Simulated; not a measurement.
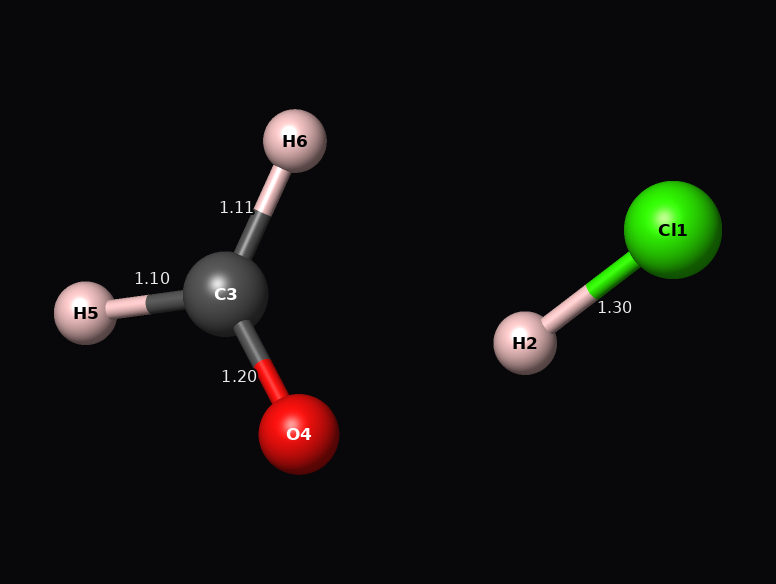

The numbers beside the sticks are distances in Å. Sticks don't show bond order. The computed structure is the end point of a PBE0-D4/def2-TZVP optimisation.

Question: Assign a bond order to each marked bond.

Answer: Cl1–H2 single; C3–O4 double; C3–H5 single; C3–H6 single.

Question: Give the structure as SMILES.

Answer: C=O.Cl

Cost: the PBE0-D4/def2-TZVP relaxation behind this (6 atoms in its input) took 15 s of wall time on 2 threads (processor not recorded). The program was a development build.
